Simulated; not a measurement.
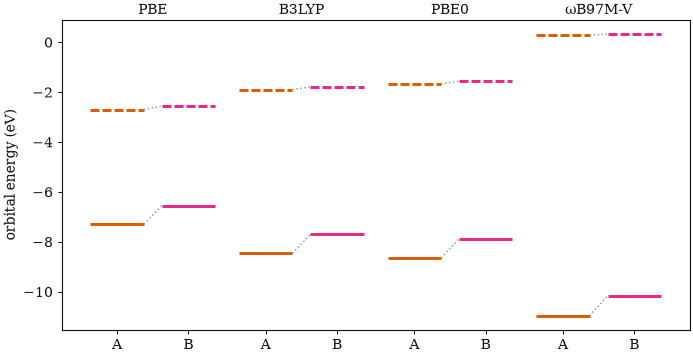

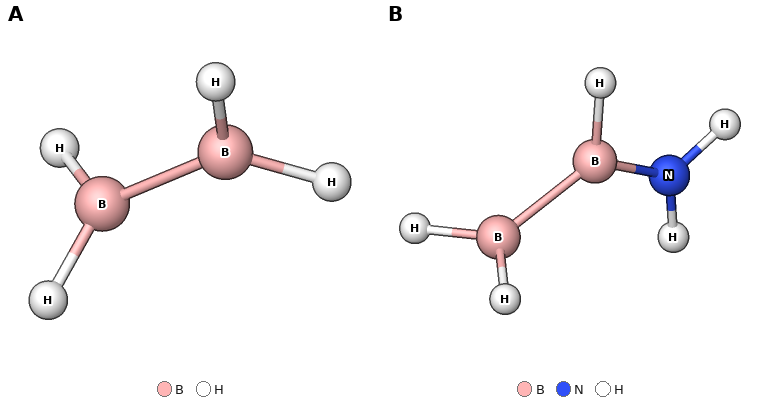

One change: A, B₂H₄ (SMILES BB), becomes B, B₂NH₅ (SMILES BBN). H on B is replaced by NH₂. HOMO (solid) and LUMO (dashed) computed in def2-TZVPP at PBE0-D4/def2-TZVP geometries, both minima by their frequencies, gas phase. Empty levels above zero depend strongly on the basis.

What does the change do to HOMO and LUMO?

Answer. PBE: the HOMO rises by 0.74 eV, the LUMO rises by 0.14 eV, and the separation goes from 4.59 to 3.99 eV. B3LYP: the HOMO rises by 0.75 eV, the LUMO rises by 0.11 eV, and the separation goes from 6.57 to 5.92 eV. PBE0: the HOMO rises by 0.76 eV, the LUMO rises by 0.11 eV, and the separation goes from 6.98 to 6.33 eV. ωB97M-V: the HOMO rises by 0.80 eV, the LUMO rises by 0.05 eV, and the separation goes from 11.24 to 10.49 eV.

Do the functionals agree on the effect?

Answer. They agree on the direction for both levels; the HOMO shift lies between 0.74 and 0.80 eV and the LUMO shift between 0.05 and 0.14 eV, while the separations themselves differ by up to 6.7 eV between functionals.
